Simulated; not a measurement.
System: Np with charge +48.25, configuration [Kr] 4d8.75 (4d: 5 up, 3.75 down). Method: scalar-relativistic Kohn-Sham, LDA (Slater exchange, Perdew-Wang correlation), spin-polarised, spherical densities, point nucleus; computed with the in-house radial solver.

```
Z 93
configuration [Kr] 4d5 4d3.75
relativity scalar-relativistic
functional lda,pw
spin polarised
nucleus point
c 137.035999084
```

Wanted: the radial spin density.

The curve integrates to 1.25 unpaired electrons, held by 4d (+1.25). Its largest value, 5.30 electrons/bohr, lies near r = 0.30 bohr. Regions of the opposite sign are negligible.

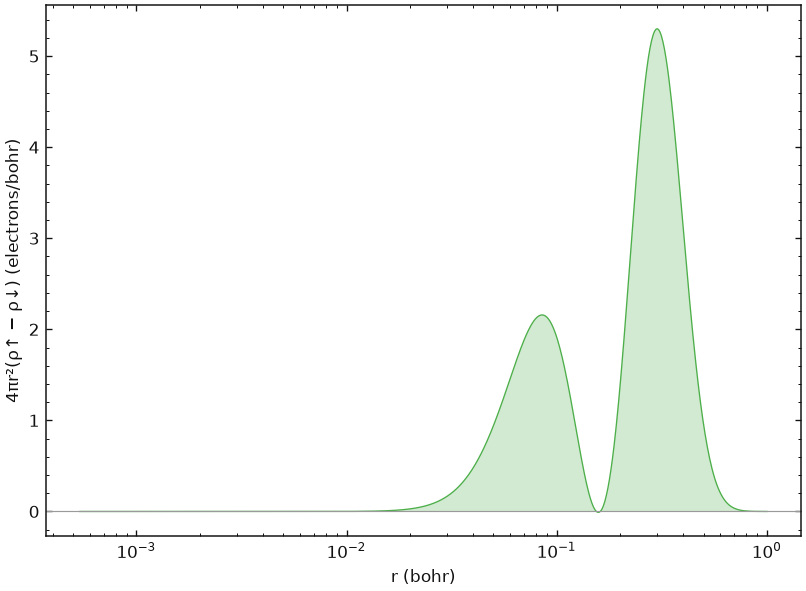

The run behind this needed 0.17 s of wall time on one thread (processor not recorded).
